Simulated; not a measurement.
# Ga2S3: structure and electronic properties

Aim: for Ga2S3, find the equilibrium cell.

Method: DFT PBE, scalar-relativistic, plane waves, PAW.

**1. The starting structure**

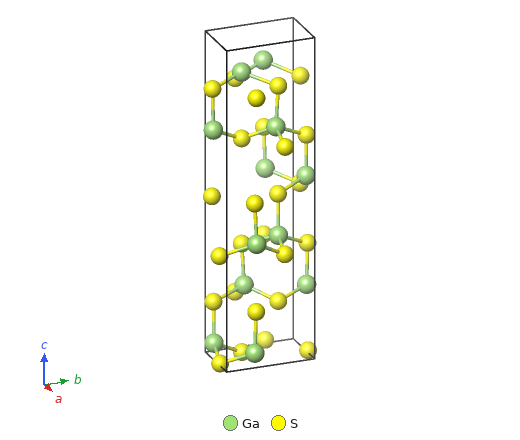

The starting structure, seen slightly off an axis (gallium green, sulfur yellow). Atoms on the faces are drawn again on the opposite ones.

Coordinates:

```
Ga S
1.0
     6.41200    0.00000    0.00000
    -3.20600    5.55295    0.00000
     0.00000    0.00000   18.05000
Ga S
12 18
Direct
  0.34490 0.35710 0.21615
  0.98780 0.34490 0.38282
  0.64290 0.98780 0.54948
  0.65510 0.64290 0.71615
  0.01220 0.65510 0.88282
  0.35710 0.01220 0.04948
  0.67710 0.66660 0.37827
  0.01050 0.67710 0.54494
  0.33340 0.01050 0.71160
  0.32290 0.33340 0.87827
  0.98950 0.32290 0.04494
  0.66660 0.98950 0.21160
  0.32320 0.33500 0.34393
  0.98820 0.32320 0.51060
  0.66500 0.98820 0.67726
  0.67680 0.66500 0.84393
  0.01180 0.67680 0.01060
  0.33500 0.01180 0.17726
  0.00020 0.33530 0.17363
  0.66490 0.00020 0.34030
  0.66470 0.66490 0.50696
  0.99980 0.66470 0.67363
  0.33510 0.99980 0.84030
  0.33530 0.33510 0.00696
  0.66250 0.66820 0.17246
  0.99430 0.66250 0.33913
  0.33180 0.99430 0.50579
  0.33750 0.33180 0.67246
  0.00570 0.33750 0.83913
  0.66820 0.00570 0.00579
```

**2. A first look at the start**

File input.yaml:

```yaml
crystal:
  lattice:
    - [6.412, 0.0, 0.0]
    - [-3.206, 5.55295489, 0.0]
    - [0.0, 0.0, 18.05]
  atoms:
    - { symbol: Ga, position: [0.3449, 0.3571, 0.21615] }
    - { symbol: Ga, position: [0.9878, 0.3449, 0.38281667] }
    - { symbol: Ga, position: [0.6429, 0.9878, 0.54948333] }
    - { symbol: Ga, position: [0.6551, 0.6429, 0.71615] }
    - { symbol: Ga, position: [0.0122, 0.6551, 0.88281667] }
    - { symbol: Ga, position: [0.3571, 0.0122, 0.04948333] }
    - { symbol: Ga, position: [0.6771, 0.6666, 0.37827] }
    - { symbol: Ga, position: [0.0105, 0.6771, 0.54493667] }
    - { symbol: Ga, position: [0.3334, 0.0105, 0.71160333] }
    - { symbol: Ga, position: [0.3229, 0.3334, 0.87827] }
    - { symbol: Ga, position: [0.9895, 0.3229, 0.04493667] }
    - { symbol: Ga, position: [0.6666, 0.9895, 0.21160333] }
    - { symbol: S, position: [0.3232, 0.335, 0.34393] }
    - { symbol: S, position: [0.9882, 0.3232, 0.51059667] }
    - { symbol: S, position: [0.665, 0.9882, 0.67726333] }
    - { symbol: S, position: [0.6768, 0.665, 0.84393] }
    - { symbol: S, position: [0.0118, 0.6768, 0.01059667] }
    - { symbol: S, position: [0.335, 0.0118, 0.17726333] }
    - { symbol: S, position: [0.0002, 0.3353, 0.17363] }
    - { symbol: S, position: [0.6649, 0.0002, 0.34029667] }
    - { symbol: S, position: [0.6647, 0.6649, 0.50696333] }
    - { symbol: S, position: [0.9998, 0.6647, 0.67363] }
    - { symbol: S, position: [0.3351, 0.9998, 0.84029667] }
    - { symbol: S, position: [0.3353, 0.3351, 0.00696333] }
    - { symbol: S, position: [0.6625, 0.6682, 0.17246] }
    - { symbol: S, position: [0.9943, 0.6625, 0.33912667] }
    - { symbol: S, position: [0.3318, 0.9943, 0.50579333] }
    - { symbol: S, position: [0.3375, 0.3318, 0.67246] }
    - { symbol: S, position: [0.0057, 0.3375, 0.83912667] }
    - { symbol: S, position: [0.6682, 0.0057, 0.00579333] }
basis:
  ecutwfc: 420
kpoints:
  mp_grid: { grid: [3, 3, 1] }
hamiltonian:
  xc: pbe
scf:
  occupations: { method: gaussian, width: 0.1 }
output:
  forces: true
  stress: true
  eigenvalues: true
```

The run is started by

```
$ dft run input.yaml --threads 8 --pin off --max-ram 22528MiB --backend cpu --events-out ev --progress --plain --runs-dir out
```

The program printed, cut to the lines that bear on the results:

```text
Warning: RAYON_NUM_THREADS=8 ignored (pool sized by the plan → 8); use --threads N
[...]
Pseudopotentials: kind: paw
Pseudopotential: Ga, paw, valence charge 13, recommended cutoff 420 eV (normal), Ga.paw
Pseudopotential: S, paw, valence charge 6, recommended cutoff 420 eV (normal), S.paw
Functional definition: PBE
[...]
Crystal: 30 atoms, lattice volume = 642.680 Å³
Basis set: ecut = 420 eV, 12565 PW (Γ), exchange–correlation on 90×90×250 points (8 copies of the dense FFT grid, shifted against one another)
Bands: 162, of which v1, the nominal top of the filled ones, is band 132 counted from 1 (131 counted from 0)
Symmetry: 6 space group operations
Space group: P61 (ITA 169), of the structure as read, at distance tolerance 8.6e-5 Å
k-points: 3 of 9
[...]
SCF iter   1: F=—  HF=-61652.580662 eV  |F-HF|=—  |Δ(HF+E_count)|=         —  Δρ=9.06e-4  dr2=3.93e-3  ethr=1.77e-3  ⟨swp⟩=6.3  Hψ=1869  notcnv=0  defer=2
[...]
SCF iter   7: F=-61652.583637 eV  HF=-61652.583637 eV  |F-HF|=6.35e-8  |Δ(HF+E_count)|=   7.91e-7  Δρ=2.69e-6  dr2=6.67e-8  ethr=3.79e-11  ⟨swp⟩=8.7  Hψ=1921  notcnv=0
[...]
SCF converged after 7 iterations
Free energy (F): -61652.583637 eV
[...]
E sigma→0 (E₀):  -61652.583637 eV
Fermi energy:    6.639206 eV
[...]
--- Forces (eV/Å), atoms counted from 1 ---
  atom   1  Ga    -0.13964404    -0.10718911     0.22508099
  atom   2  Ga     0.02300647    -0.17452984     0.22508099
  atom   3  Ga     0.16265051    -0.06734073     0.22508099
  atom   4  Ga     0.13964404     0.10718911     0.22508099
  atom   5  Ga    -0.02300647     0.17452984     0.22508099
  atom   6  Ga    -0.16265051     0.06734073     0.22508099
  atom   7  Ga    -0.21967829     0.12287773     0.25750439
  atom   8  Ga    -0.21625438    -0.12880812     0.25750439
[...]
--- Stress (GPa, compression-positive) ---
        6.100266       0.000000      -0.000000
       -0.000000       6.100266       0.000000
       -0.000000       0.000000       4.112616
  P = ⅓ Tr σ = 5.4377 GPa (54.377 kbar)
--- Band table (eV) ---
[...]
```

Wall time 4.7 s (8 threads of Intel Xeon Platinum 8259CL at 2.50GHz (Skylake/Cascade Lake), shared host); peak memory 1.6 GiB.

From the probe: pressure 5.4 GPa, largest force 0.94 eV/Å, gap on this mesh 2.03 eV. Stress or forces are large, so a loose relaxation on a coarse mesh comes first.

**3. A loose first relaxation**

Changes to input.yaml since step 2:

```diff
@@ -39,3 +39,3 @@
 kpoints:
-  mp_grid: { grid: [3, 3, 1] }
+  mp_grid: { grid: [6, 6, 1] }
 hamiltonian:
@@ -48 +48,6 @@
   eigenvalues: true
+relax:
+  adjacent_minimum: "off"
+  f_tol: 0.05
+  max_steps: 80
+  cell: { stress_tol: 0.5 }
```

The run is started by

```
$ dft run input.yaml --threads 8 --pin off --max-ram 22528MiB --backend cpu --events-out ev --progress --plain --runs-dir out
```

The program printed:

```text
Warning: RAYON_NUM_THREADS=8 ignored (pool sized by the plan → 8); use --threads N
Engine: dft, x86_64-unknown-linux-gnu
[... 4 set-up lines as earlier in the session ...]
  parameter kappa = 0.804
  parameter beta = 0.06672455060314922
  exchange = pbe_x(kappa = kappa, mu = beta*pi^2/3)
  correlation = pbe_c(beta = beta)
Crystal: 30 atoms, lattice volume = 642.680 Å³
Basis set: ecut = 420 eV, 12565 PW (Γ), exchange–correlation on 90×90×250 points (8 copies of the dense FFT grid, shifted against one another)
Bands: 162, of which v1, the nominal top of the filled ones, is band 132 counted from 1 (131 counted from 0)
[... 2 set-up lines as earlier in the session ...]
k-points: 8 of 36
Non-local potential: Ga, projectors of the file, l = 0: 2, l = 1: 2, l = 2: 3, l = 3: 1
Non-local potential: S, projectors of the file, l = 0: 2, l = 1: 2, l = 2: 2
PAW form: soft (Blöchl's): semilocal exchange-correlation on the pseudo side does not see the compensation charge
PAW one-centre angular grid: Ga, 590 points (default); XC on 64 Gauss nodes
PAW one-centre angular grid: S, 110 points (default); XC on 64 Gauss nodes
Initial density: superposition of atomic densities (neutral atoms: chi_scale 0, normalization atom), corrected by the library's trained network
Initial wavefunctions: pseudopotential atomic-orbital guess
Functional: x = pbe(κ = 0.804, μ = 0.2195149727645171), c = pbe(β = 0.06672455060314922)
SCF iter   1: F=—  HF=-61652.593150 eV  |F-HF|=—  |Δ(HF+E_count)|=         —  Δρ=9.06e-4  dr2=3.94e-3  ethr=1.77e-3  ⟨swp⟩=6.9  Hψ=5059  notcnv=0  defer=2
preconditioner: auto → Resta (q_TF=auto, 2.352 Å⁻¹)  ε∞=3.9  [insulator: Δε(μ)=2.018 eV  Ē_g=14.016 eV  σ=0.100 eV  W_gap=1.00  n_scr=138 (ndim 8)  ℏωp=23.8 eV  f_vac=0.027  D(μ)=0.00/eV (n_scr^D=0)  ε∞_Penn≈3.9]
SCF iter   2: F=—  HF=-61652.594890 eV  |F-HF|=—  |Δ(HF+E_count)|=   1.74e-3  Δρ=5.23e-4  dr2=1.48e-3  ethr=1.49e-6  ⟨swp⟩=2.0  Hψ=2552  notcnv=0  defer=3
SCF iter   3: F=—  HF=-61652.596409 eV  |F-HF|=—  |Δ(HF+E_count)|=   1.52e-3  Δρ=1.66e-4  dr2=1.95e-4  ethr=5.62e-7  ⟨swp⟩=2.0  Hψ=1692  notcnv=0  defer=3
SCF iter   4: F=—  HF=-61652.596404 eV  |F-HF|=—  |Δ(HF+E_count)|=   4.65e-6  Δρ=6.60e-5  dr2=3.12e-5  ethr=7.38e-8  ⟨swp⟩=2.0  Hψ=2025  notcnv=0  defer=3
SCF iter   5: F=—  HF=-61652.595913 eV  |F-HF|=—  |Δ(HF+E_count)|=   4.91e-4  Δρ=3.05e-5  dr2=4.21e-6  ethr=1.18e-8  ⟨swp⟩=2.0  Hψ=2172  notcnv=0  defer=3
SCF iter   6: F=—  HF=-61652.595912 eV  |F-HF|=—  |Δ(HF+E_count)|=   1.19e-6  Δρ=8.91e-6  dr2=5.45e-7  ethr=1.60e-9  ⟨swp⟩=2.0  Hψ=2154  notcnv=0  defer=3
SCF iter   7: F=-61652.595913 eV  HF=-61652.595913 eV  |F-HF|=6.39e-8  |Δ(HF+E_count)|=   7.85e-7  Δρ=2.74e-6  dr2=6.93e-8  ethr=3.79e-11  ⟨swp⟩=9.4  Hψ=6422  notcnv=0
SCF 1 converged in 7 iterations: F = -61652.595913 eV  dr2 = 6.93e-8
relax step   1: F+E_penalty+E_count = -61652.59591281 eV  Δ(F+E_penalty+E_count) = +0.000e0 eV  max|allowed force component| = 7.294e-1 eV/Å  Δτ_max = 0.0000 Å  P = +5.439 GPa  Ω = 642.680 Å³  (7 SCF iters, dr2 threshold 1.00e-7 eV, accepted)
[... 14 lines left out ...]
relax step   2: F+E_penalty+E_count = -61653.31913930 eV  Δ(F+E_penalty+E_count) = -7.232e-1 eV  max|allowed force component| = 2.167e-1 eV/Å  Δτ_max = 0.0414 Å  P = +1.363 GPa  Ω = 678.025 Å³  energy of the carried Pulay correction = -6.798e-3 eV  (7 SCF iters, dr2 threshold 3.00e-6 eV, accepted)
[... 11 lines left out ...]
relax step   3: F+E_penalty+E_count = -61653.40869779 eV  Δ(F+E_penalty+E_count) = -8.956e-2 eV  max|allowed force component| = 8.483e-2 eV/Å  Δτ_max = 0.0368 Å  P = +0.106 GPa  Ω = 682.869 Å³  energy of the carried Pulay correction = -7.701e-3 eV  (6 SCF iters, dr2 threshold 3.00e-6 eV, accepted)
[... 11 lines left out ...]
relax step   4: F+E_penalty+E_count = -61653.41578439 eV  Δ(F+E_penalty+E_count) = -7.087e-3 eV  max|allowed force component| = 3.361e-2 eV/Å  Δτ_max = 0.0200 Å  P = -0.141 GPa  Ω = 686.207 Å³  energy of the carried Pulay correction = -8.320e-3 eV  (6 SCF iters, dr2 threshold 4.50e-7 eV, accepted)
[... 10 lines left out ...]
relax step   5: F+E_penalty+E_count = -61653.42393352 eV  Δ(F+E_penalty+E_count) = -8.149e-3 eV  max|allowed force component| = 3.361e-2 eV/Å  Δτ_max = 0.0000 Å  P = -0.142 GPa  Ω = 686.207 Å³  stress off target by 2.63e-1 GPa  SCF on the basis re-selected at this cell (its energy is not comparable with the rows above)  (6 SCF iters)
basis re-selected at this cell: Δ(F+E_penalty+E_count) = -8.149e-3 eV, ΔP = -0.000 GPa vs the last step (what re-selecting the basis moved, of the pressure what is left beyond the Pulay correction that the steps carried, after the strain that the cell walked since its last selection, with what the two solves' SCF thresholds leave and, on support functions, any second-order correction that the steps lacked; it is no measure of the basis error at this ecutwfc). This SCF's stress stands 2.63e-1 GPa from its target on what of the cell is left free (relax.cell.stress_tol is 5.00e-1 GPa) and its largest allowed force component is 3.36e-2 eV/Å (relax.f_tol is 5.00e-2 eV/Å): within both
SCF converged after 6 iterations
Free energy (F): -61653.423934 eV
Harris-Foulkes:  -61653.423933 eV  (|F-HF|=1.18e-7)
Internal energy: -61653.423934 eV  (E = F + TS)
E sigma→0 (E₀):  -61653.423934 eV
Fermi energy:    5.738417 eV
--- Per-component energies (eV) ---
  E_band       = -1234.329775
  E_kinetic    = 3291.517544
  E_local      = -31074.458704  (includes V_loc(G=0)·N_el)
  E_nonlocal   = 5638.350866
  E_hartree    = 14119.755656
  E_xc         = -2560.814625
  E_vxc        = -2248.928179  (∫ρ·V_xc dr)
  E_paw        = -34704.721909  (= ΣΔE_a)
  E_vpaw       = -5080.329261  (= ΣTr[D̂ρ^β])
  E_aug_tail   = -0.001298  (compensation charges beyond the density's cutoff)
  E_ewald      = -16363.051463
  E_smearing   = -0.000000  (= −TS)
  E_closure    = -0.000000  (closes the sum)
  Σ components = -61653.423934   (vs F -61653.423934, Δ=0.00e0)
--- Forces (eV/Å), atoms counted from 1 ---
  atom   1  Ga     0.02211832     0.02052075     0.03269291
  atom   2  Ga    -0.00671233     0.02941540     0.03269291
  atom   3  Ga    -0.02883065     0.00889465     0.03269291
  atom   4  Ga    -0.02211832    -0.02052075     0.03269291
  atom   5  Ga     0.00671233    -0.02941540     0.03269291
  atom   6  Ga     0.02883065    -0.00889465     0.03269291
  atom   7  Ga     0.03361107     0.00554787     0.02228249
  atom   8  Ga     0.01200093     0.03188198     0.02228249
  atom   9  Ga    -0.02161013     0.02633410     0.02228249
  atom  10  Ga    -0.03361107    -0.00554787     0.02228249
  atom  11  Ga    -0.01200093    -0.03188198     0.02228249
  atom  12  Ga     0.02161013    -0.02633410     0.02228249
  atom  13  S     -0.02673354    -0.01027943    -0.01907583
  atom  14  S     -0.00446452    -0.02829164    -0.01907583
  atom  15  S      0.02226902    -0.01801221    -0.01907583
  atom  16  S      0.02673354     0.01027943    -0.01907583
  atom  17  S      0.00446452     0.02829164    -0.01907583
  atom  18  S     -0.02226902     0.01801221    -0.01907583
  atom  19  S     -0.00523976    -0.00838127    -0.02312436
  atom  20  S      0.00463852    -0.00872840    -0.02312436
  atom  21  S      0.00987828    -0.00034713    -0.02312436
  atom  22  S      0.00523976     0.00838127    -0.02312436
  atom  23  S     -0.00463852     0.00872840    -0.02312436
  atom  24  S     -0.00987828     0.00034713    -0.02312436
  atom  25  S     -0.01614310     0.00343244    -0.01276823
  atom  26  S     -0.01104413    -0.01226412    -0.01276823
  atom  27  S      0.00509897    -0.01569655    -0.01276823
  atom  28  S      0.01614310    -0.00343244    -0.01276823
  atom  29  S      0.01104413     0.01226412    -0.01276823
  atom  30  S     -0.00509897     0.01569655    -0.01276823
  max |Σ_I F_I| component: 4.19e-5 eV/Å
--- Stress (GPa, compression-positive) ---
       -0.081032       0.000000      -0.000000
       -0.000000      -0.081032      -0.000000
       -0.000000      -0.000000      -0.262833
  P = ⅓ Tr σ = -0.1416 GPa (-1.416 kbar)
--- Band table (eV; the first three rows and the last of 8) ---
  k-point 0: bands = ["-9.9877", "-9.9772", "-9.9772", "-9.9725", "-9.9725", "-9.9695", "-9.9605", "-9.9571", "-9.9571", "-9.9407", "-9.9407", "-9.9351", "-9.8900", "-9.8739", "-9.8739", "-9.8092", "-9.8092", "-9.7584", "-9.7510", "-9.7510", "-9.7481", "-9.7434", "-9.7434", "-9.7431", "-9.7414", "-9.7383", "-9.7383", "-9.7322", "-9.7322", "-9.7305", "-9.7157", "-9.7109", "-9.7109", "-9.7021", "-9.7021", "-9.6986", "-9.6707", "-9.6674", "-9.6674", "-9.6669", "-9.6648", "-9.6648", "-9.6612", "-9.6604", "-9.6604", "-9.6562", "-9.6562", "-9.6525", "-9.6525", "-9.6520", "-9.6510", "-9.6510", "-9.6506", "-9.6484", "-9.6430", "-9.6430", "-9.6416", "-9.6414", "-9.6414", "-9.6371", "-8.8709", "-8.5437", "-8.5437", "-7.7956", "-7.7956", "-7.2877", "-7.1346", "-7.1327", "-7.1327", "-7.1149", "-7.1149", "-7.0998", "-6.5141", "-6.4578", "-6.4578", "-6.4289", "-6.4289", "-6.4201", "-2.0035", "-1.9224", "-1.8396", "-1.8396", "-1.7856", "-1.7856", "-1.6502", "-0.7696", "-0.7696", "0.4472", "0.5822", "0.6394", "0.6394", "0.7500", "0.7500", "0.9200", "0.9377", "0.9377", "1.4362", "1.4362", "1.4387", "1.4387", "1.7000", "1.7000", "1.7325", "1.7410", "1.7410", "1.9513", "2.0073", "2.2401", "2.3795", "2.3795", "2.4393", "2.4393", "2.4956", "2.9548", "3.2309", "3.2309", "3.4230", "3.6284", "3.6284", "3.6565", "3.7489", "3.7489", "3.9409", "3.9409", "3.9908", "4.1284", "4.2453", "4.2979", "4.2979", "4.5404", "4.5404", "4.9259", "6.5493", "7.2037", "7.4543", "7.4543", "7.5702", "7.5702", "7.9094", "8.1449", "8.4695", "8.4908", "8.4908", "8.6737", "8.6737", "8.7429", "9.4125", "9.4125", "9.6659", "9.6659", "10.0067", "10.0660", "10.0660", "10.4758", "10.4794", "10.4794", "10.5346", "10.5584", "10.5584", "10.7712", "10.8363", "10.8363"]
[... 3 lines left out ...]
--- Relaxed structure (4 steps of the walk, 4 accepted, 1 SCFs on fresh bases) ---
  F+E_penalty+E_count = -61653.42393352 eV   max|allowed force component| = 3.361e-2 eV/Å   (the final SCF, on the basis selected at the relaxed cell)
  cell:  # Å, volume = 686.2069 Å³
    - [6.568601738883513, -1.0907327007803453e-17, 1.3355879359387471e-33]
    - [-3.2843008694417564, 5.68857597321576, -6.84934996310025e-36]
    - [3.22262216936992e-33, -2.1484147795799467e-33, 18.36447709920801]
  atoms:
    - { symbol: Ga, position: [0.3449685581203165, 0.365291684629894, 0.2163738543504507] }
    - { symbol: Ga, position: [0.9796768734904228, 0.34496855812031657, 0.3830405210171174] }
    - { symbol: Ga, position: [0.6347083153701061, 0.9796768734904227, 0.549707187683784] }
    - { symbol: Ga, position: [0.6550314418796835, 0.6347083153701061, 0.7163738543504506] }
    - { symbol: Ga, position: [0.020323126509577516, 0.6550314418796837, 0.8830405210171173] }
    - { symbol: Ga, position: [0.3652916846298939, 0.02032312650957748, 0.04970718768378405] }
    - { symbol: Ga, position: [0.672616878341419, 0.6690168751830537, 0.3796833160163334] }
    - { symbol: Ga, position: [0.003600003158365228, 0.6726168783414191, 0.5463499826830001] }
    - { symbol: Ga, position: [0.3309831248169463, 0.003600003158365236, 0.7130166493496669] }
    - { symbol: Ga, position: [0.3273831216585811, 0.33098312481694625, 0.8796833160163336] }
    - { symbol: Ga, position: [0.996399996841635, 0.3273831216585811, 0.046349982683000016] }
    - { symbol: Ga, position: [0.6690168751830536, 0.9963999968416346, 0.21301664934966671] }
    - { symbol: S, position: [0.3180495382383479, 0.33549017385426055, 0.3439851492409495] }
    - { symbol: S, position: [0.9825593643840874, 0.3180495382383479, 0.5106518159076162] }
    - { symbol: S, position: [0.6645098261457396, 0.9825593643840874, 0.6773184825742828] }
    - { symbol: S, position: [0.6819504617616521, 0.6645098261457395, 0.8439851492409495] }
    - { symbol: S, position: [0.017440635615912692, 0.6819504617616521, 0.010651815907616116] }
    - { symbol: S, position: [0.3354901738542607, 0.01744063561591267, 0.17731848257428282] }
    - { symbol: S, position: [-0.0008667621548424653, 0.34528472353533235, 0.17469062301486837] }
    - { symbol: S, position: [0.6538485143098252, -0.0008667621548424354, 0.341357289681535] }
    - { symbol: S, position: [0.6547152764646677, 0.6538485143098253, 0.5080239563482017] }
    - { symbol: S, position: [1.0008667621548426, 0.6547152764646677, 0.6746906230148683] }
    - { symbol: S, position: [0.3461514856901748, 1.0008667621548426, 0.8413572896815351] }
    - { symbol: S, position: [0.34528472353533246, 0.3461514856901749, 0.00802395634820167] }
    - { symbol: S, position: [0.6603643611978078, 0.6752900733810913, 0.16970705737739825] }
    - { symbol: S, position: [0.9850742878167166, 0.6603643611978076, 0.3363737240440649] }
    - { symbol: S, position: [0.32470992661890896, 0.9850742878167167, 0.5030403907107315] }
    - { symbol: S, position: [0.3396356388021924, 0.3247099266189089, 0.6697070573773982] }
    - { symbol: S, position: [0.014925712183283424, 0.33963563880219233, 0.836373724044065] }
    - { symbol: S, position: [0.6752900733810914, 0.014925712183283441, 0.003040390710731496] }
```

Wall time 72 s (8 threads of Intel Xeon Platinum 8259CL at 2.50GHz (Skylake/Cascade Lake), shared host); peak memory 3.6 GiB.

Relaxation path:

| step | energy from step 1 (eV/cell) | largest force component (eV/Å) | pressure (GPa) | volume (Å³) |
| --- | --- | --- | --- | --- |
| 1 | 0.0000 | 0.7294 | 5.44 | 642.68 |
| 2 | -0.7232 | 0.2167 | 1.36 | 678.03 |
| 3 | -0.8128 | 0.0848 | 0.11 | 682.87 |
| 4 | -0.8199 | 0.0336 | -0.14 | 686.21 |
| 5 | -0.8280 | 0.0336 | -0.14 | 686.21 |

Step 1 is the start. Step 5 repeats the geometry before it on a plane-wave basis chosen anew for that cell, so its energy need not be comparable with the rows above.

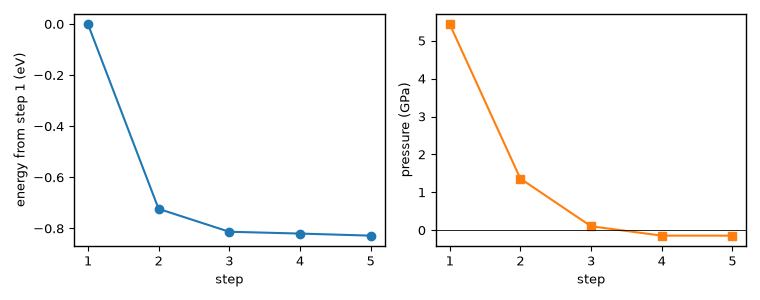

Energy and pressure along the relaxation.

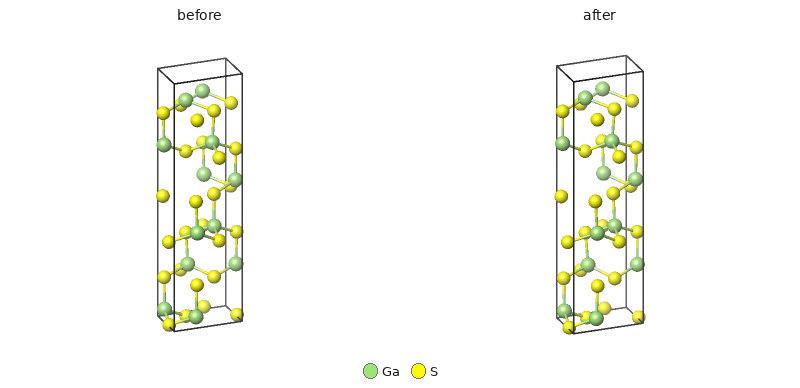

Before and after, at one scale.

|  | before | after | change |
| --- | --- | --- | --- |
| a (Å) | 6.412 | 6.569 | +2.4 % |
| b (Å) | 6.412 | 6.569 | +2.4 % |
| c (Å) | 18.050 | 18.364 | +1.7 % |
| volume (Å³/atom) | 21.42 | 22.87 | +6.8 % |
| shortest distance (Å) | 2.165 | 2.226 | +2.8 % |
| space group (0.01 Å) | P6_1 | P6_1 | same |

Forces and stress were held to the start's 6 operations: a distortion of lower symmetry was not tested.

(Continued in part 2 of 2.)
